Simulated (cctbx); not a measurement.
# What bonding does to the structure factors of ScTe

ScTe (space group P6₃/mmc, No. 194); a = 4.155 Å and c = 6.894 Å. Static structure factors of the conventional cell, from a PBE density from GPAW (a 450 eV cutoff and 7 × 7 × 4 k-points), are set against those of free spherical atoms at the same places. The cell and the atoms were relaxed with PBE first. The right panel gives the relative changes of the structure factors for X-rays and for electrons, without the weakest reflections.

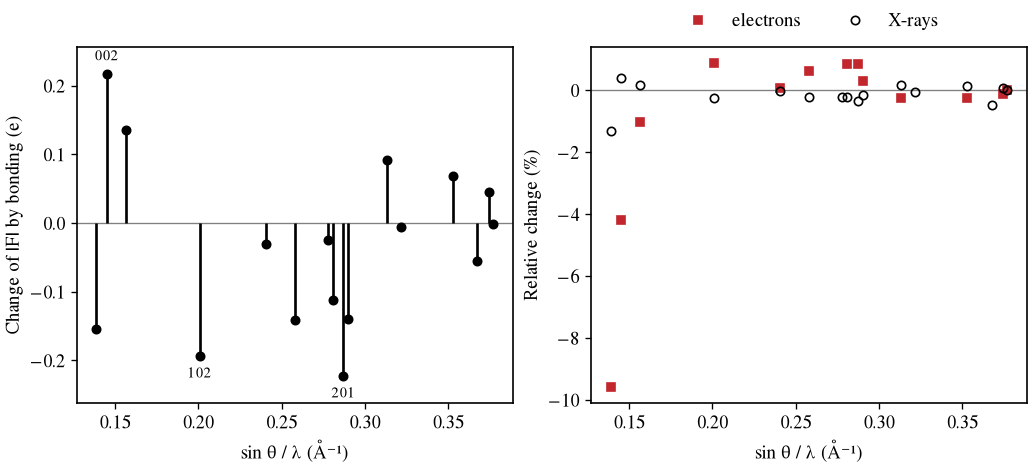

Among the reflections shown the largest change is on 201: |F| goes from 63.62 to 63.40 e, a change of −0.4 %. Electrons feel the nuclei and the electrons together, and at low angles the two nearly cancel, so the same change of density weighs more: for electrons the structure factor of 100 changes by −9.6 %, for X-rays by −1.3 %.

The run says nothing on whether this crystal structure is the stable one.

Values given without a source come from calculations.

Wall times in the study that this comes from, which may hold more runs than are used here (ScTe), on shared hosts:

| program | run | level | atoms | k-mesh | cutoff | hardware | wall time |
| --- | --- | --- | --- | --- | --- | --- | --- |
| GPAW | SCF and density | PBE | 4 | 7×7×4 | 450 eV | 4 MPI ranks of Arm Neoverse V2 | 12 s |
| cctbx | structure factors | – | – | – | – | 1 thread of Arm Neoverse V2 | 0.21 s |

Each time is that of one step. Some steps read the files of earlier runs, which need not all be listed here.
